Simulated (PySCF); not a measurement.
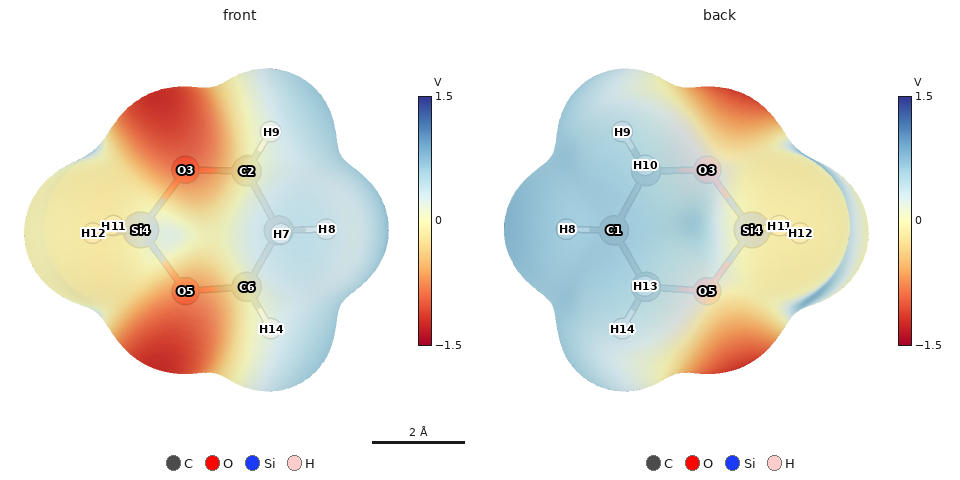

The picture shows: C3H8O2Si. The molecular electrostatic potential painted on the density surface at 0.001 e/bohr³, seen from the front and from behind; red is negative and blue positive.

Geometry: PBE0-D3(BJ)/def2-SVP.

The calculation used PBE0/pcSseg-1, SCF density, gas phase, non-relativistic in PySCF.

```
atom    x (Å)    y (Å)    z (Å)
   C  -1.0774   0.0669  -0.6221
   C  -0.1917   1.2897  -0.4182
   O   1.1817   0.9676  -0.4918
  Si   1.7489  -0.3265   0.3882
   O   0.5327  -1.4626   0.3779
   C  -0.8098  -1.0253   0.4060
   H  -0.9005  -0.3397  -1.6319
   H  -2.1366   0.3685  -0.5691
   H  -0.4000   2.0465  -1.1912
   H  -0.4226   1.7589   0.5602
   H   2.0448   0.0963   1.7914
   H   2.9509  -0.8855  -0.2740
   H  -1.0708  -0.6561   1.4191
   H  -1.4510  -1.8997   0.2111
```

### Which sites attract a positive test charge, and which a negative one?

A positive charge is drawn to the negative regions and a negative charge to the positive ones. The most negative region (about −1.2 V) lies over O3 and O5, the most positive (about +0.8 V) over Si4 and H8.

Cost: the PBE0/pcSseg-1 NMR shielding run behind this (14 atoms in its input) took 13 s on one thread of AMD EPYC 9R45, with a peak memory of 0.86 GiB. The host was shared with other jobs, which can slow a run.
